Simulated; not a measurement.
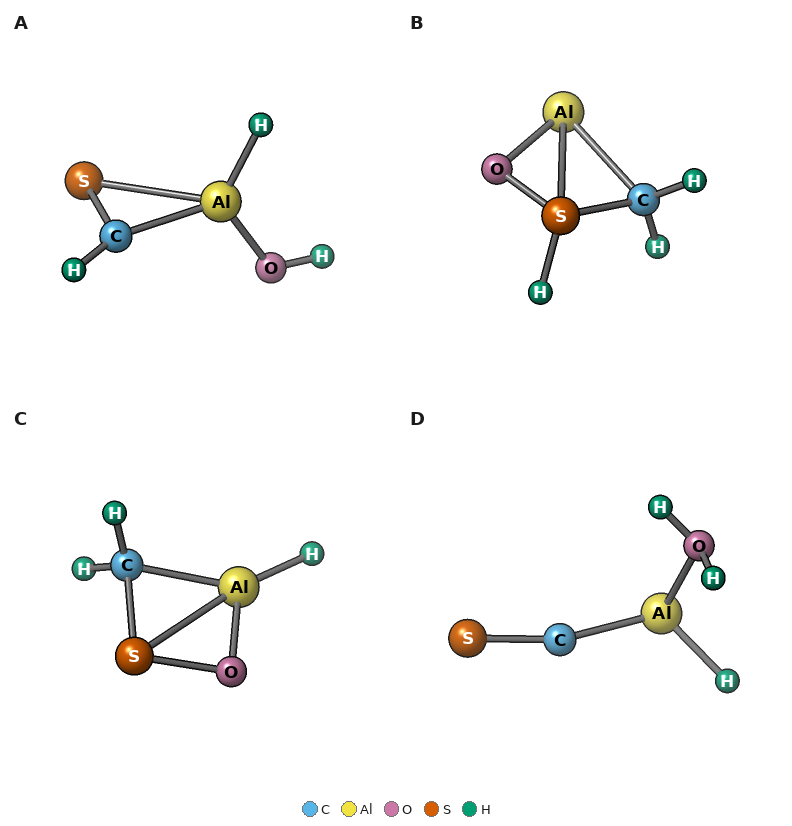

4 stationary structures of one formula. Geometries: PBE0-D4/def2-TZVP. Electronic energies: RHF-CCSD(T) (frozen core)/def2-TZVPP, without zero-point energy. No frequency run is at hand to confirm each as a minimum. Each is one conformer, not always the lowest.

Question: Rank them by energy, lowest first.

Answer: A is lowest (C1); C lies 79.9 kJ/mol above it (Cs), B lies 217.0 kJ/mol above it (C1), D lies 275.4 kJ/mol above it (C1).

Timing: 4 timed runs behind this (CCSD(T)/def2-TZVPP; inputs of 7 atoms) took 46 to 59 s of wall time each, on 2 threads of Arm Neoverse V2. The hosts were shared, so the times are rough. The program was a development build.
